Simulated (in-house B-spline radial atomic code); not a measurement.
System: the uranium ion U⁶³⁺, configuration [Ar] 3d10 4s1. Level of theory: Dirac-Coulomb PW91, spherical fractional occupations, Fermi nucleus, basis-set limit. Computed with an in-house B-spline radial code.

```
Z = 92
electrons = 29.0
configuration = [Ar] 3d10 4s1
hamiltonian = dirac
method = pw91,pw91
spin_polarised = False
nucleus = fermi
rms_radius = 5.8571
mass_number = 238
atomic_mass = 238.050786936
speed_of_light = 137.035999084
```

Wanted: the large and small radial components of the 3d3/2 spinor.

The spinor has κ = 2: the large component has l = 2 and 0 radial nodes, the small one has l = 1. The small component carries 0.92 % of the norm; ⟨r⟩ = 0.131 bohr and the eigenvalue is −7401 eV.

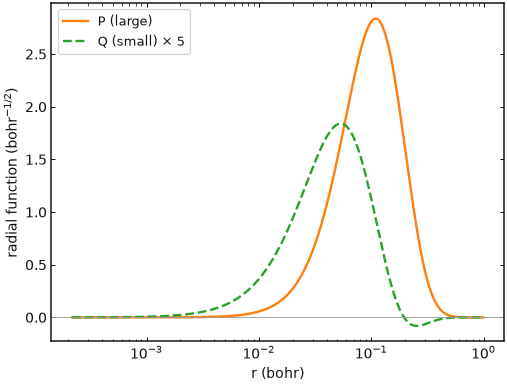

Cost: the calculation behind this took 0.51 s of wall time on one thread (processor not recorded).
